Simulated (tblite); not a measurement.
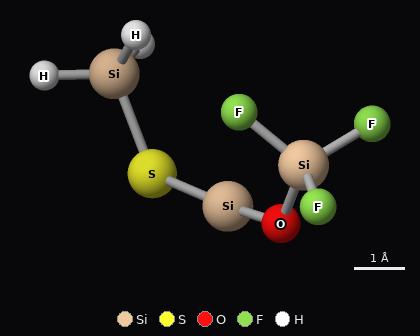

Figure 1. The starting structure (ball-and-stick view, seen at a tilt). Bond lengths as drawn: F–Si 1.67 to 1.68 Å, H–Si 1.40 to 1.44 Å, O–Si 1.76 to 1.80 Å and S–Si 2.14 to 2.18 Å.

# Geometry relaxation, with input and output: Si₃H₃SOF₃ (part 1 of 2)

System: Si₃H₃SOF₃.
Method: GFN2-xTB geometry optimisation, gas phase (tblite 0.8.0).

## Input file
```
{"job": {"kind": "relax", "xc": "GFN2-xTB", "basis": "xTB"}, "charge": 0, "multiplicity": 1}
Si     0.155502    -1.421536     0.233502
S     -1.818432    -0.498011     0.293948
Si    -2.519849     0.988363    -1.081894
O      1.854263    -1.872168     0.121074
Si     3.047847    -1.152346    -1.012921
F      2.605035     0.448616    -1.286202
F      4.562249    -1.209485    -0.320918
F      3.048058    -2.015466    -2.439453
H     -3.125335     2.034504    -0.374686
H     -3.502389     0.385791    -1.946256
H     -1.445502     1.462251    -1.883170
```

The first line tells a small driver script what to run in tblite; the rest is the geometry in Å.

Hardware: 1 CPU thread, shared host.

Launch command:
```bash
OMP_NUM_THREADS=1 python <driver script> task.json out
```

## What the program printed
```
step      E/eV     max force
  0    -773.61130    5.197
  1    -774.45678    4.029
  2    -775.21650    3.449
  3    -775.39132    1.455
  4    -775.53741    1.216
  5    -775.70639    1.578
  6    -775.81507    0.884
  7    -775.86877    0.621
  8    -775.90866    0.695
  9    -775.98856    0.874
 10    -776.01928    0.906
 11    -776.07642    0.600
 12    -776.09619    0.559
 13    -776.12927    0.410
 14    -776.15010    0.628
 15    -776.18563    0.866
 16    -776.21314    0.582
 17    -776.23010    0.301
 18    -776.23769    0.237
 19    -776.24381    0.408
 20    -776.25550    0.543
 21    -776.26817    0.457
 22    -776.27844    0.227
 23    -776.28419    0.226
 24    -776.28966    0.385
 25    -776.29904    0.504
 26    -776.31285    0.474
 27    -776.33002    0.396
 28    -776.34398    0.336
 29    -776.35407    0.307
 30    -776.36123    0.309
 31    -776.37887    0.304
 32    -776.39717    0.431
 33    -776.42397    0.514
 34    -776.45206    0.461
 35    -776.47234    0.312
 36    -776.47575    0.311
 37    -776.47876    0.151
 38    -776.48002    0.123
 39    -776.48114    0.098
 40    -776.48531    0.115
 41    -776.48910    0.119
 42    -776.49181    0.136
 43    -776.49292    0.098
 44    -776.49378    0.091
 45    -776.49588    0.114
 46    -776.49939    0.187
 47    -776.50444    0.241
 48    -776.51027    0.230
 49    -776.51702    0.177
 50    -776.52159    0.172
 51    -776.52456    0.186
 52    -776.52961    0.206
 53    -776.53724    0.297
 54    -776.54763    0.359
 55    -776.55655    0.348
 56    -776.56546    0.183
 57    -776.56794    0.089
 58    -776.56925    0.097
 59    -776.57082    0.084
 60    -776.57262    0.088
 61    -776.57313    0.044
 62    -776.57334    0.030
 63    -776.57344    0.031
 64    -776.57359    0.039
 65    -776.57380    0.046
 66    -776.57401    0.032
 67    -776.57413    0.020
 68    -776.57419    0.025
 69    -776.57425    0.024
 70    -776.57435    0.025
 71    -776.57447    0.030
 72    -776.57459    0.038
 73    -776.57474    0.042
 74    -776.57497    0.040
 75    -776.57532    0.049
 76    -776.57579    0.058
 77    -776.57625    0.068
 78    -776.57672    0.073
 79    -776.57743    0.067
 80    -776.57876    0.101
 81    -776.58049    0.120
 82    -776.58117    0.224
 83    -776.58318    0.225
 84    -776.58479    0.135
 85    -776.58581    0.103
 86    -776.58720    0.178
 87    -776.58902    0.233
 88    -776.59079    0.226
 89    -776.59328    0.112
 90    -776.59429    0.298
 91    -776.59597    0.069
 92    -776.59674    0.097
 93    -776.59799    0.124
 94    -776.59909    0.198
 95    -776.60053    0.148
 96    -776.60213    0.158
 97    -776.60490    0.206
 98    -776.60631    0.072
 99    -776.60734    0.094
100    -776.60825    0.085
101    -776.60884    0.054
102    -776.60959    0.075
103    -776.61050    0.083
104    -776.61181    0.122
105    -776.61350    0.133
106    -776.61519    0.109
107    -776.61615    0.074
108    -776.61663    0.045
109    -776.61692    0.051
110    -776.61714    0.051
111    -776.61740    0.045
112    -776.61766    0.044
113    -776.61788    0.041
114    -776.61798    0.028
115    -776.61802    0.018
116    -776.61805    0.016
117    -776.61808    0.015
118    -776.61812    0.018
119    -776.61814    0.014
120    -776.61815    0.013
121    -776.61817    0.013
122    -776.61820    0.019
123    -776.61826    0.033
124    -776.61841    0.049
125    -776.61876    0.075
126    -776.61940    0.134
127    -776.62017    0.175
128    -776.62215    0.190
129    -776.62372    0.107
130    -776.62526    0.125
131    -776.62654    0.287
132    -776.63013    0.110
133    -776.63220    0.112
134    -776.63516    0.250
135    -776.63758    0.129
136    -776.63959    0.236
137    -776.64223    0.241
138    -776.64534    0.113
139    -776.64827    0.130
140    -776.65083    0.132
141    -776.65264    0.126
142    -776.65297    0.103
143    -776.65460    0.082
144    -776.65517    0.059
145    -776.65574    0.051
146    -776.65613    0.037
147    -776.65629    0.035
148    -776.65639    0.028
149    -776.65646    0.023
150    -776.65650    0.014
151    -776.65653    0.017
152    -776.65655    0.012
153    -776.65656    0.010
154    -776.65657    0.011
155    -776.65658    0.014
156    -776.65659    0.013
157    -776.65660    0.009
158    -776.65661    0.007
```

## Trajectory as extended XYZ (Å, eV, eV/Å), 28 frames, from step=0 to step=158
```
11
Properties=species:S:1:pos:R:3:forces:R:3 step=0 energy=-773.61130
Si    0.1555   -1.4215    0.2335    0.9640  -2.6280   1.6860
S    -1.8184   -0.4980    0.2939    0.2290   0.7180  -0.5880
Si   -2.5198    0.9884   -1.0819   -0.2860  -0.5650  -0.4330
O     1.8543   -1.8722    0.1211    1.3680   3.4130  -3.6730
Si    3.0478   -1.1523   -1.0129   -0.7930  -0.9630   1.5020
F     2.6050    0.4486   -1.2862    0.7600  -2.5270   0.2950
F     4.5622   -1.2095   -0.3209   -2.3640   0.2070  -1.2210
F     3.0481   -2.0155   -2.4395    0.0120   1.5000   2.1380
H    -3.1253    2.0345   -0.3747   -0.4670   0.9670   0.8410
H    -3.5024    0.3858   -1.9463   -0.2050  -0.3330  -0.1740
H    -1.4455    1.4623   -1.8832    0.7820   0.2110  -0.3740
11
Properties=species:S:1:pos:R:3:forces:R:3 step=6 energy=-775.81507
Si    0.2151   -1.7658    0.4967   -0.8380   0.1350   0.2490
S    -1.6653   -0.4675    0.2176    0.5000  -0.1780  -0.1320
Si   -2.5334    1.0287   -1.1386    0.2760  -0.3270   0.1090
O     1.7255   -1.5873   -0.1061    0.4630   0.0540  -0.3140
Si    2.9931   -1.1497   -0.9773   -0.5730   0.0260   0.2370
F     2.6816    0.3521   -1.3072    0.2030   0.6290  -0.2650
F     4.4433   -1.2096   -0.3610   -0.3500  -0.1230   0.1330
F     3.0542   -1.9399   -2.3350    0.0070  -0.1710  -0.0850
H    -3.1389    2.0792   -0.3088    0.1610  -0.2570  -0.0920
H    -3.5324    0.3309   -1.9682    0.2370   0.1120   0.2210
H    -1.3813    1.4793   -1.9092   -0.0880   0.1000  -0.0600
11
Properties=species:S:1:pos:R:3:forces:R:3 step=12 energy=-776.09619
Si    0.1549   -1.8126    0.5847    0.1190  -0.1420   0.0820
S    -1.4855   -0.5166    0.1667   -0.3520   0.0960   0.0870
Si   -2.4237    0.9709   -1.1263    0.0490   0.0320  -0.1750
O     1.5911   -1.5193   -0.1578    0.3620   0.2660  -0.3320
Si    2.8592   -1.0656   -1.0054   -0.2930  -0.1740   0.2700
F     2.7806    0.4556   -1.3903   -0.1050   0.2580  -0.1110
F     4.2578   -1.2456   -0.3093    0.0050  -0.0120   0.3850
F     3.0338   -1.9409   -2.2975   -0.2180  -0.1320  -0.3380
H    -3.0676    1.9841   -0.3022    0.1550  -0.0780   0.1950
H    -3.4677    0.3151   -1.9078    0.1490  -0.1680   0.0430
H    -1.3714    1.5255   -1.9519    0.1300   0.0540  -0.1070
11
Properties=species:S:1:pos:R:3:forces:R:3 step=18 energy=-776.23769
Si    0.1711   -1.8211    0.6108   -0.0210   0.0540  -0.0440
S    -1.5095   -0.5504    0.2067   -0.0480  -0.0070   0.0460
Si   -2.3024    0.9481   -1.1626    0.0400  -0.0820   0.1010
O     1.5061   -1.3992   -0.2502   -0.1940   0.1000  -0.0370
Si    2.8042   -1.0079   -1.0546   -0.1870  -0.0610   0.1330
F     2.8088    0.5143   -1.4721    0.0240  -0.1050  -0.0540
F     4.0565   -1.2641   -0.1319    0.1070   0.0500  -0.0780
F     2.9074   -1.9264   -2.3333    0.0700   0.1320  -0.0310
H    -2.9227    1.8667   -0.2201    0.0960   0.0830   0.0130
H    -3.3492    0.2165   -1.8621    0.0970  -0.0390  -0.1250
H    -1.3089    1.5741   -2.0276    0.0170  -0.1250   0.0750
11
Properties=species:S:1:pos:R:3:forces:R:3 step=24 energy=-776.28966
Si    0.1444   -1.8230    0.6284   -0.0820   0.0180   0.0020
S    -1.5583   -0.5805    0.2735   -0.0300  -0.1190   0.1650
Si   -2.2392    0.9065   -1.1435    0.0520   0.0290   0.0390
O     1.3687   -1.2763   -0.3266   -0.0690  -0.0320   0.0420
Si    2.7372   -0.9942   -1.0410    0.1920   0.1780  -0.2820
F     2.8318    0.5003   -1.5383   -0.0200   0.0650   0.0790
F     3.9753   -1.2490   -0.0922   -0.1230  -0.0270  -0.0870
F     2.8750   -1.8565   -2.3571    0.0240  -0.0770   0.1160
H    -2.7937    1.8478   -0.1803   -0.0340   0.0470  -0.1080
H    -3.2261    0.1519   -1.8998   -0.0390   0.0280  -0.0500
H    -1.2537    1.5234   -2.0201    0.1290  -0.1100   0.0830
11
Properties=species:S:1:pos:R:3:forces:R:3 step=30 energy=-776.36123
Si    0.1098   -1.8033    0.6201    0.1450  -0.0150  -0.0490
S    -1.6857   -0.6505    0.4390    0.0650   0.1040  -0.1610
Si   -2.1560    0.8295   -1.0864   -0.0110   0.0140  -0.0710
O     1.2502   -1.1650   -0.4111    0.0530   0.1030  -0.1350
Si    2.6513   -0.9136   -1.1014   -0.1500  -0.1260   0.2390
F     2.8391    0.5779   -1.5695   -0.1160   0.0550  -0.0060
F     3.8438   -1.2474   -0.1229    0.0200   0.0520   0.0990
F     2.8780   -1.8509   -2.3460   -0.1230  -0.0270  -0.1490
H    -2.6868    1.8810   -0.2259   -0.0640  -0.0600  -0.1000
H    -3.0948    0.1316   -1.9664   -0.0020   0.0550   0.1580
H    -1.0874    1.3612   -1.9265    0.1840  -0.1540   0.1740
11
Properties=species:S:1:pos:R:3:forces:R:3 step=36 energy=-776.47575
Si    0.1438   -1.7535    0.5628   -0.0790  -0.1580   0.1770
S    -1.7195   -0.7115    0.5339   -0.0460   0.0240   0.0170
Si   -1.9790    0.7392   -1.0506   -0.0250  -0.0160   0.0370
O     1.0327   -0.9443   -0.5909   -0.0940  -0.0050   0.0110
Si    2.5011   -0.8327   -1.1414    0.2320   0.0560  -0.2000
F     2.7731    0.6485   -1.6076   -0.0280  -0.0230  -0.0190
F     3.5940   -1.2083   -0.0662    0.0020   0.0230   0.0480
F     2.7463   -1.8065   -2.3604   -0.0570   0.0770   0.0050
H    -2.5751    1.8561   -0.3394    0.0350   0.0910   0.0330
H    -2.9374    0.1068   -1.9408   -0.0150  -0.0580  -0.1140
H    -0.7185    1.0564   -1.6964    0.0760  -0.0100   0.0030
11
Properties=species:S:1:pos:R:3:forces:R:3 step=42 energy=-776.49181
Si    0.1173   -1.7622    0.5778    0.0110  -0.0620   0.0540
S    -1.7475   -0.7104    0.5590   -0.0380  -0.0520   0.0770
Si   -1.9665    0.7204   -1.0392    0.0830   0.0560  -0.0930
O     1.0197   -0.9614   -0.5802   -0.0460  -0.0170   0.0170
Si    2.4792   -0.8112   -1.1583   -0.0150   0.0040   0.0110
F     2.7455    0.6683   -1.6325   -0.0540  -0.0320   0.0130
F     3.5585   -1.1753   -0.0632    0.0410   0.0290  -0.0490
F     2.7070   -1.7681   -2.3923   -0.0070   0.0420   0.0060
H    -2.5146    1.8869   -0.3610   -0.0040  -0.0280  -0.0280
H    -2.8799    0.0901   -1.9866    0.0140   0.0310   0.0250
H    -0.6573    0.9733   -1.6204    0.0160   0.0300  -0.0320
11
Properties=species:S:1:pos:R:3:forces:R:3 step=48 energy=-776.51027
Si    0.0775   -1.8251    0.6489   -0.0590   0.0420   0.0000
S    -1.7610   -0.7160    0.5739   -0.0080   0.1370  -0.1720
Si   -1.9072    0.7244   -1.0625   -0.0150  -0.1320   0.1880
O     1.0192   -1.0633   -0.5029    0.1460   0.0150  -0.0460
Si    2.4373   -0.8098   -1.1481    0.0410   0.0160   0.0420
F     2.6288    0.6802   -1.6312   -0.1330   0.0000   0.0780
F     3.6068   -1.1020   -0.1209   -0.1140   0.0010  -0.1150
F     2.6527   -1.6980   -2.4353   -0.0320  -0.0340   0.0640
H    -2.4873    1.9047   -0.4290    0.0860  -0.0680   0.0020
H    -2.8410    0.1206   -2.0106    0.1110  -0.0080   0.0160
H    -0.5644    0.9348   -1.5793   -0.0240   0.0310  -0.0560
11
Properties=species:S:1:pos:R:3:forces:R:3 step=54 energy=-776.54763
Si   -0.0168   -1.8822    0.7556   -0.0470   0.0620  -0.0370
S    -1.8273   -0.7058    0.5906    0.2320  -0.2110   0.1280
Si   -1.7160    0.6605   -1.0553   -0.0130   0.3200  -0.1630
O     0.9988   -1.2147   -0.3835   -0.1830  -0.0330   0.1160
Si    2.2931   -0.7620   -1.1519    0.1030   0.0060  -0.1040
F     2.2937    0.7488   -1.6014   -0.1020   0.0990   0.0880
F     3.5673   -0.9565   -0.2436    0.0850  -0.0170   0.0270
F     2.4754   -1.5702   -2.4926   -0.0300  -0.1070  -0.0060
H    -2.2707    1.8891   -0.5109    0.0150   0.0360   0.0680
H    -2.5812    0.1053   -2.0762   -0.0820  -0.1320  -0.1440
H    -0.3547    0.8384   -1.5277    0.0190  -0.0240   0.0260
11
Properties=species:S:1:pos:R:3:forces:R:3 step=60 energy=-776.57262
Si   -0.0200   -1.9090    0.7821    0.0510  -0.0010  -0.0260
S    -1.7775   -0.6974    0.5552    0.0050  -0.0010   0.0240
Si   -1.7149    0.7000   -1.0930   -0.0860  -0.0190  -0.0020
O     1.0422   -1.2764   -0.3261    0.0140  -0.0030   0.0140
Si    2.2936   -0.7757   -1.1390   -0.0440  -0.0030   0.0490
F     2.1777    0.7482   -1.5351    0.0220   0.0050   0.0260
F     3.6224   -0.9320   -0.3011   -0.0190   0.0100  -0.0270
F     2.4456   -1.5815   -2.4853   -0.0140  -0.0200  -0.0140
H    -2.2718    1.9044   -0.4954    0.0040   0.0000  -0.0090
H    -2.5803    0.0944   -2.0992    0.0180   0.0210  -0.0100
H    -0.3555    0.8756   -1.5601    0.0500   0.0110  -0.0250
11
Properties=species:S:1:pos:R:3:forces:R:3 step=66 energy=-776.57401
Si   -0.0184   -1.9223    0.7921   -0.0050   0.0020  -0.0010
S    -1.7666   -0.6944    0.5552    0.0040   0.0080  -0.0080
Si   -1.7154    0.7002   -1.0984    0.0300  -0.0130   0.0010
O     1.0604   -1.3033   -0.3016   -0.0220   0.0030   0.0110
Si    2.2855   -0.7771   -1.1349    0.0190   0.0090  -0.0240
F     2.1565    0.7503   -1.5124    0.0050   0.0030   0.0070
F     3.6317   -0.9170   -0.3248    0.0210  -0.0110   0.0080
F     2.4250   -1.5790   -2.4860   -0.0260   0.0100   0.0070
H    -2.2697    1.9070   -0.5063   -0.0120   0.0110   0.0130
H    -2.5742    0.1042   -2.1133   -0.0050  -0.0140  -0.0110
H    -0.3536    0.8820   -1.5665   -0.0090  -0.0080  -0.0030
```

The GFN2-xTB geometry optimisation behind this (11 atoms in its input) took 3.8 s (wall time) on one thread of Arm Neoverse V1. The machine was shared with other jobs, which can slow a run.
